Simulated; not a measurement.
# Layer-resolved density of states of 1T-CaF₂ monolayer

The density of states of 1T-CaF₂ monolayer, projected onto the atoms of each layer (PBE-D3(BJ), 18 × 18 k-points in the plane). Symbols along the top name the layers, the dashed line is the valence edge. The brightest or darkest 1 % of values share one colour.

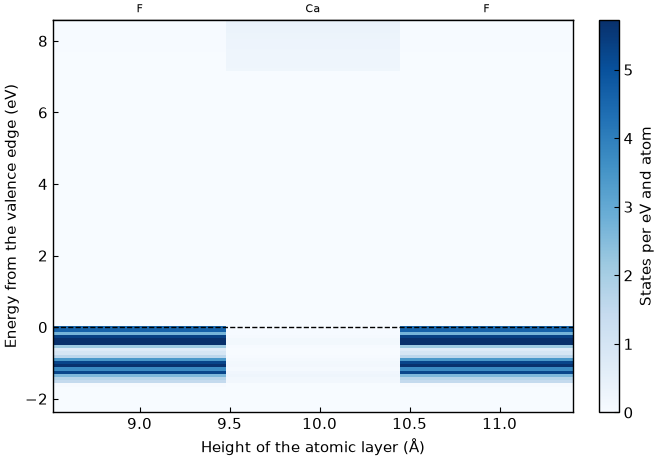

On this mesh of k-points the gap is 7.13 eV, and no layer has states in it. In the top 1 eV of the valence band the F layers at 9.0 and 10.9 Å have the most states per atom (3.66 per eV), in the lowest 1 eV of the conduction band the Ca layer at 10.0 Å (0.26). Whether such a sheet can be made isn't tested here.

Unless a measurement is named, the values are calculated.

Run time: 11 s on 2 threads of Intel Xeon Platinum 8259CL at 2.50GHz (Skylake/Cascade Lake), shared host (SCF, bands and DOS, PBE-D3(BJ), CaF2, 3 atoms, k-mesh 18×18×1, cutoff 420 eV).
